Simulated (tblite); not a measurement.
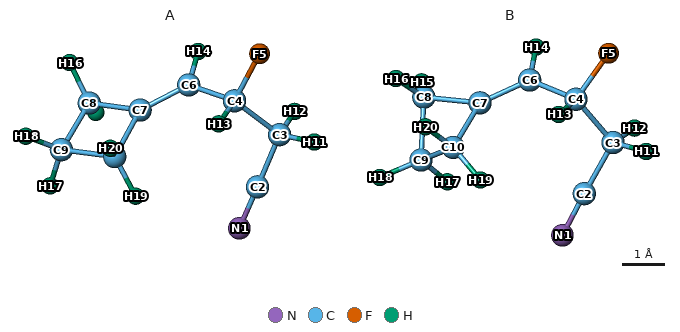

Two geometries of C8H10FN, drawn at one scale. One is the start of a relaxation, the other its converged end. Style: ball-and-stick. Shown face on.

The calculation used GFN2-xTB geometry optimisation, gas phase in tblite. 

Q: Which geometry has the lower energy?

A: Structure A is the relaxed one. The atom that moves furthest after the best rigid fit is H17 (1.47 Å). Largest moves by element: H 1.47 Å, C 0.63 Å, N 0.47 Å, F 0.47 Å. Some distances before and after: C3–C4 1.508 → 1.540 Å, C6–H14 1.103 → 1.081 Å, N1–C2 1.163 → 1.143 Å, C3–H11 1.112 → 1.094 Å. Bond angles that change, for instance: H15–C8–H16 118.0° → 108.5°, C9–C8–H16 107.3° → 115.4°, C8–C7–C10 84.8° → 92.7°. Groups turn about C8–C9 by about 45°, C9–C10 by about 40°, C7–C8 by about 40°. After 103 geometry steps the energy has fallen by 19.4 kcal/mol. Cost: 0.8 s on 1 thread of Arm Neoverse V1, with other jobs on the host.
